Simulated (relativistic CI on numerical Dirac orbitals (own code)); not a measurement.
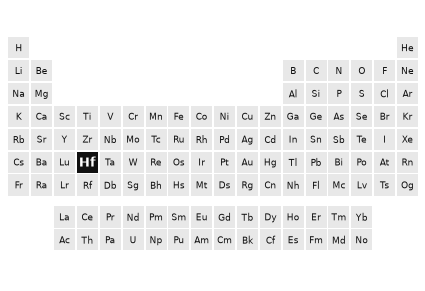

Figure 1. The place of hafnium in the periodic table.

Run report: Hf³⁷⁺, relativistic CI calculation

System: Hf³⁷⁺.
Method: Dirac-Coulomb-Breit CI, KLI orbitals optimised for each configuration, model QED (radiative potential, 1s self-energy scaled to tabulated hydrogen-like ionisation energies), numerical settings as typed (relativistic CI on numerical Dirac orbitals, in-house).

## The input
```
atom Hf  Z=72  charge=37  electrons=35
nucleus A=180  rms_radius_fm=5.3470
hamiltonian dirac-coulomb  breit=on  qed=on  c_scale=1
orbitals kli  potential=per-configuration
slater_scale 1
correlation none
mixing on
grid step=0.002 r_max=3.9
scf mixing=0.4 start=green max_iterations=68 tolerance=2e-08 node_fill=0.05
configurations
  [Ar] 3d10 4s2 4p5
  [Ar] 3d10 4s 4p6
end
```

The run was one of a batch that the task file lists, launched with:
```bash
python <driver script> task.json out
```

The program writes its results to a structured record and prints no log; tables and figures of this report are taken from that record.

## What the run reported

- outcome: refused by the program
- hardware: 1 CPU thread, shared host

## What went wrong

The input is odd on purpose: grid. The program refused the input; the driver noted: the grid has 7589 points, outside 40 to 4096.
